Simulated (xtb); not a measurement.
Run report: HfNH2Br2Cl, calculation of the molecule and its ions

HfNH2Br2Cl, computed with GFN1-xTB (xtb 6.7.1).

The geometry was optimised with GFN1-xTB.

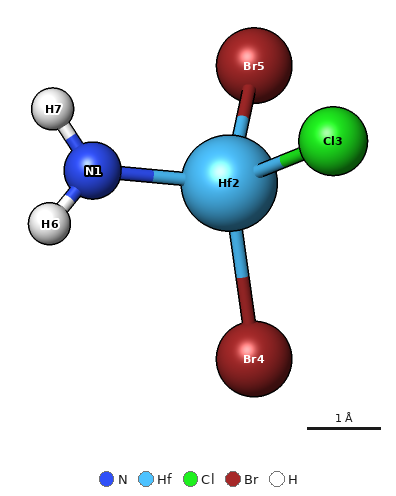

Figure 1. The structure (ball-and-stick view, seen at a tilt; atoms are numbered from 1 in the order of the input). Sticks mark near contacts.

Summary:

- outcome: converged
- electrons treated: 32
- total energy: −17.633409 hartree
- dispersion energy: −0.003504 hartree
- basis functions: 48
- hardware: 1 thread of Intel Xeon @ 2.70GHz, 189 GiB of memory available, shared host
- peak memory: 0.072 GiB

Notes:

Settings noted for this run: method = gfn1-xtb; task = vipea; x = {"accuracy": 1}; geo = {"prev": "A"}.

The input (geom.xyz):
```
7
start
N     -0.56485000     0.70144600     0.91248300
Hf     0.31752600    -0.38929200    -0.48746700
Cl     1.98325300    -1.72115700     0.45247600
Br    -1.47713600    -1.86725400    -1.47883100
Br     1.39263000     1.22020600    -2.11361700
H     -1.41770000     0.47592300     1.41541300
H     -0.23371300     1.58013800     1.29954300
```

Launch command:
```bash
xtb --acc 1 --gfn 1 --vipea -- geom.xyz > xtb.out 2> xtb.err
```

Log:
```
* xtb version 6.7.1
   ID    Z sym.   atoms
    1    7 N      1
    2   72 Hf     2
    3   17 Cl     3
    4   35 Br     4, 5
    5    1 H      6, 7

           -------------------------------------------------
          |                Calculation Setup                |
           -------------------------------------------------

          program call               : xtb --acc 1 --gfn 1 --vipea -- geom.xyz
          coordinate file            : geom.xyz
          omp threads                :                     1

           -------------------------------------------------
          |                 G F N 1 - x T B                 |
           -------------------------------------------------

      * Hamiltonian:
        H0-scaling (s, p, d)           1.850000    2.250000    2.000000
        zeta-weighting                 0.000000
      * Dispersion:
        s8                             2.400000
        a1                             0.630000
        a2                             5.000000
        s9                             0.000000
      * Repulsion:
        kExp                           1.500000
        rExp                           1.000000
      * Coulomb:
        alpha                          2.000000
        third order                    atomic
        anisotropic                    false
      * Halogen bond correction:
        rad-scale                      1.300000
        damping                        0.440000

          ...................................................
          :                      SETUP                      :
          :.................................................:
          :  # basis functions                  48          :
          :  # atomic orbitals                  44          :
          :  # shells                           18          :
          :  # electrons                        32          :
          :  # halogen bonds                     3          :
          :  max. iterations                   250          :
          :  Hamiltonian                  GFN1-xTB          :
          :  restarted?                      false          :
          :  GBSA solvation                  false          :
          :  PC potential                    false          :
          :  electronic temp.          300.0000000     K    :
          :  accuracy                    1.0000000          :
          :  -> integral cutoff          0.2500000E+02      :
          :  -> integral neglect         0.1000000E-07      :
          :  -> SCF convergence          0.1000000E-05 Eh   :
          :  -> wf. convergence          0.2000000E-04 e    :
          :  Broyden damping             0.4000000          :
          :  net charge                          0          :
          :  unpaired electrons                  0          :
          ...................................................

 iter      E             dE          RMSdq      gap      omega  full diag
   1    -16.7175340 -0.167175E+02  0.238E+01    0.54       0.0  T
   2     36.6644571  0.533820E+02  0.431E+01    0.35       1.0  T
   3      8.1782350 -0.284862E+02  0.317E+01    0.01       1.0  T
   4    -16.9691576 -0.251474E+02  0.145E+01    3.50       1.0  T
   5    -17.0559838 -0.868263E-01  0.114E+01    6.48       1.0  T
   6    -17.0706031 -0.146192E-01  0.597E+00    1.00       1.0  T
   7    -17.0424886  0.281144E-01  0.102E+01    4.72       1.0  T
   8    -17.6683616 -0.625873E+00  0.269E+00    1.74       1.0  T
   9    -17.6793912 -0.110296E-01  0.255E+00    1.85       1.0  T
  10    -17.6921469 -0.127557E-01  0.242E+00    2.26       1.0  T
  11    -17.6825354  0.961151E-02  0.249E+00    3.05       1.0  T
  12    -17.6879453 -0.540995E-02  0.209E+00    2.97       1.0  T
  13    -17.6870588  0.886459E-03  0.176E+00    3.15       1.0  T
  14    -17.7068761 -0.198173E-01  0.101E+00    2.80       1.0  T
  15    -17.7105105 -0.363438E-02  0.488E-01    2.69       1.0  T
  16    -17.7116279 -0.111740E-02  0.117E-01    2.56       1.0  T
  17    -17.7117043 -0.763924E-04  0.662E-02    2.55       1.0  T
  18    -17.7117296 -0.253035E-04  0.468E-02    2.54       1.0  T
  19    -17.7117430 -0.134223E-04  0.365E-02    2.54       1.0  T
  20    -17.7117622 -0.192290E-04  0.152E-02    2.54       2.5  T
  21    -17.7117657 -0.351107E-05  0.801E-03    2.54       4.7  T
  22    -17.7117669 -0.112872E-05  0.202E-03    2.54      18.7  T
  23    -17.7117669 -0.352927E-07  0.889E-04    2.54      42.5  T
  24    -17.7117669 -0.568069E-08  0.458E-05    2.54     826.0  T
  25    -17.7117669 -0.185807E-10  0.223E-05    2.54    1693.9  T

   *** convergence criteria satisfied after 25 iterations ***

         #    Occupation            Energy/Eh            Energy/eV
      -------------------------------------------------------------
         1        2.0000           -0.9223137             -25.0974
       ...           ...                  ...                  ...
        10        2.0000           -0.4561183             -12.4116
        11        2.0000           -0.4412530             -12.0071
        12        2.0000           -0.4394429             -11.9578
        13        2.0000           -0.4355191             -11.8511
        14        2.0000           -0.4267708             -11.6130
        15        2.0000           -0.4265459             -11.6069
        16        2.0000           -0.4117146             -11.2033 (HOMO)
        17                         -0.3184755              -8.6662 (LUMO)
        18                         -0.3126750              -8.5083
        19                         -0.3029639              -8.2441
        20                         -0.2879494              -7.8355
        21                         -0.2752020              -7.4886
       ...                                ...                  ...
        44                          0.5616180              15.2824
      -------------------------------------------------------------
                  HL-Gap            0.0932391 Eh            2.5372 eV
             Fermi-level           -0.3650951 Eh           -9.9347 eV

 SCC (total)                   0 d,  0 h,  0 min,  0.034 sec
 SCC setup                      ...        0 min,  0.000 sec (  0.392%)
 Dispersion                     ...        0 min,  0.000 sec (  0.152%)
 classical contributions        ...        0 min,  0.000 sec (  0.074%)
 integral evaluation            ...        0 min,  0.007 sec ( 21.017%)
 iterations                     ...        0 min,  0.017 sec ( 49.059%)
 molecular gradient             ...        0 min,  0.010 sec ( 28.101%)
 printout                       ...        0 min,  0.000 sec (  1.007%)

         :::::::::::::::::::::::::::::::::::::::::::::::::::::
         ::                     SUMMARY                     ::
         :::::::::::::::::::::::::::::::::::::::::::::::::::::
         :: total energy             -17.633409360812 Eh    ::
         :: gradient norm              0.000020129797 Eh/a0 ::
         :: HOMO-LUMO gap              2.537165106437 eV    ::
         ::.................................................::
         :: SCC energy               -17.711766910615 Eh    ::
         :: -> electrostatic           0.115959706177 Eh    ::
         :: repulsion energy           0.081861559059 Eh    ::
         :: dispersion energy         -0.003504008867 Eh    ::
         :: halogen bond corr.        -0.000000000388 Eh    ::
         :: add. restraining           0.000000000000 Eh    ::
         :: total charge              -0.000000000000 e     ::
         :::::::::::::::::::::::::::::::::::::::::::::::::::::

           -------------------------------------------------
          |        vertical delta SCC IP calculation        |
           -------------------------------------------------

 iter      E             dE          RMSdq      gap      omega  full diag
   1    -17.1096500 -0.171096E+02  0.308E+00    2.54       0.0  T
   2    -17.0009807  0.108669E+00  0.407E+00    2.40       1.0  T
   3    -17.1460749 -0.145094E+00  0.244E+00    3.49       1.0  T
   4    -17.1195573  0.265176E-01  0.224E+00    3.05       1.0  T
   5    -17.1307396 -0.111823E-01  0.196E+00    2.67       1.0  T
   6    -17.0717588  0.589808E-01  0.307E+00    2.39       1.0  T
   7    -17.1367478 -0.649891E-01  0.191E+00    2.93       1.0  T
   8    -17.1455395 -0.879170E-02  0.171E+00    3.00       1.0  T
   9    -17.1628382 -0.172987E-01  0.122E+00    3.02       1.0  T
  10    -17.1711180 -0.827976E-02  0.946E-01    3.06       1.0  T
  11    -17.1819855 -0.108676E-01  0.318E-01    3.09       1.0  T
  12    -17.1831285 -0.114301E-02  0.136E-01    3.11       1.0  T
  13    -17.1800625  0.306602E-02  0.492E-01    3.09       1.0  T
  14    -17.1831215 -0.305900E-02  0.121E-01    3.11       1.0  T
  15    -17.1832260 -0.104484E-03  0.100E-01    3.11       1.0  T
  16    -17.1833204 -0.943971E-04  0.544E-02    3.11       1.0  T
  17    -17.1833603 -0.399222E-04  0.738E-03    3.11       5.1  T
  18    -17.1833612 -0.853957E-06  0.189E-03    3.11      20.0  T
  19    -17.1833612 -0.472080E-07  0.535E-04    3.11      70.7  T
  20    -17.1833612 -0.318366E-08  0.207E-04    3.11     182.8  T
  21    -17.1833612 -0.339746E-09  0.144E-04    3.11     261.6  T
  22    -17.1833612 -0.282949E-09  0.697E-06    3.11    5426.4  T
     SCC iter.                  ...        0 min,  0.010 sec
     gradient                   ...        0 min,  0.005 sec
------------------------------------------------------------------------
empirical IP shift (eV):    4.8455
delta SCC IP (eV):    9.5331
------------------------------------------------------------------------
           -------------------------------------------------
          |        vertical delta SCC EA calculation        |
           -------------------------------------------------

 iter      E             dE          RMSdq      gap      omega  full diag
   1    -17.8433692 -0.178434E+02  0.425E+00    0.14       0.0  T
   2    -17.8729684 -0.295992E-01  0.273E+00    0.11       1.0  T
   3    -17.9001166 -0.271482E-01  0.173E+00    0.14       1.0  T
   4    -17.9091531 -0.903651E-02  0.572E-01    0.13       1.0  T
   5    -17.9091696 -0.165430E-04  0.127E-01    0.13       1.0  T
   6    -17.9091982 -0.285359E-04  0.641E-02    0.13       1.0  T
   7    -17.9092165 -0.183802E-04  0.123E-02    0.13       3.1  T
   8    -17.9092165  0.594268E-08  0.303E-03    0.13      12.5  T
   9    -17.9092166 -0.531886E-07  0.621E-04    0.13      60.8  T
  10    -17.9092166 -0.460104E-08  0.405E-05    0.13     934.3  T
  11    -17.9092166 -0.607159E-11  0.277E-05    0.13    1363.0  T
     SCC iter.                  ...        0 min,  0.003 sec
     gradient                   ...        0 min,  0.005 sec
------------------------------------------------------------------------
empirical EA shift (eV):    4.8455
delta SCC EA (eV):    0.5274
------------------------------------------------------------------------
           -------------------------------------------------
          |                Property Printout                |
           -------------------------------------------------

    * Orbital Energies and Occupations

         #    Occupation            Energy/Eh            Energy/eV
      -------------------------------------------------------------
         1        2.0000           -0.7382101             -20.0877
       ...           ...                  ...                  ...
         5        2.0000           -0.3487865              -9.4910
         6        2.0000           -0.3450843              -9.3902
         7        2.0000           -0.3311214              -9.0103
         8        2.0000           -0.3297058              -8.9718
         9        2.0000           -0.2807548              -7.6397
        10        2.0000           -0.2412466              -6.5647
        11        2.0000           -0.2242163              -6.1012
        12        2.0000           -0.2229796              -6.0676
        13        2.0000           -0.2182115              -5.9378
        14        2.0000           -0.2105549              -5.7295
        15        2.0000           -0.2099482              -5.7130
        16        2.0000           -0.1978244              -5.3831
        17        0.9311           -0.0742863              -2.0214 (HOMO)
        18        0.0689           -0.0693378              -1.8868 (LUMO)
        19        0.0000           -0.0603962              -1.6435
        20                         -0.0469726              -1.2782
        21                         -0.0370767              -1.0089
        22                          0.0650177               1.7692
        23                          0.1141544               3.1063
        24                          0.1164729               3.1694
        25                          0.1353491               3.6830
        26                          0.1396800               3.8009
        27                          0.1400023               3.8097
        28                          0.1401458               3.8136
       ...                                ...                  ...
        44                          0.7908108              21.5191
      -------------------------------------------------------------
                  HL-Gap            0.0049484 Eh            0.1347 eV
             Fermi-level           -0.1039337 Eh           -2.8282 eV

  Mulliken/CM5 charges         n(s)   n(p)   n(d)
     1N    -0.77149 -1.40271   1.442  4.330  0.000
     2Hf    0.77636  1.26239   0.609  1.142  1.473
     3Cl   -0.64928 -0.74447   1.870  5.784 -0.005
     4Br   -0.34620 -0.40817   1.826  5.530 -0.010
     5Br   -0.34591 -0.40780   1.826  5.529 -0.010
     6H     0.16792  0.35009   0.832  0.000  0.000
     7H     0.16861  0.35068   0.831  0.000  0.000

Wiberg/Mayer (AO) data.
largest (>0.10) Wiberg bond orders for each atom

 ---------------------------------------------------------------------------
     #   Z sym  total        # sym  WBO       # sym  WBO       # sym  WBO
 ---------------------------------------------------------------------------
     1   7 N    2.776 --     6 H    0.920     7 H    0.920     2 Hf   0.886
     2  72 Hf   3.572 --     5 Br   1.013     4 Br   1.012     1 N    0.886
                             3 Cl   0.571
     3  17 Cl   0.631 --     2 Hf   0.571
     4  35 Br   1.095 --     2 Hf   1.012
     5  35 Br   1.095 --     2 Hf   1.013
     6   1 H    0.974 --     1 N    0.920
     7   1 H    0.974 --     1 N    0.920
 ---------------------------------------------------------------------------

Topologies differ in total number of bonds
Writing topology from bond orders to xtbtopo.mol

 dipole moment from electron density (au)
     X       Y       Z
  -1.4645   1.6642   1.5871  total (Debye):    6.930

           -------------------------------------------------
          | TOTAL ENERGY              -17.830859042592 Eh   |
          | GRADIENT NORM               0.037162001351 Eh/α |
          | HOMO-LUMO GAP               0.134653606983 eV   |
           -------------------------------------------------

------------------------------------------------------------------------
------------------------------------------------------------------------
 total:
 *  cpu-time:     0 d,  0 h,  0 min,  0.078 sec
 * ratio c/w:     0.964 speedup
 SCF:
 *  cpu-time:     0 d,  0 h,  0 min,  0.065 sec
 * ratio c/w:     0.959 speedup
```

Standard error:
```
normal termination of xtb
```
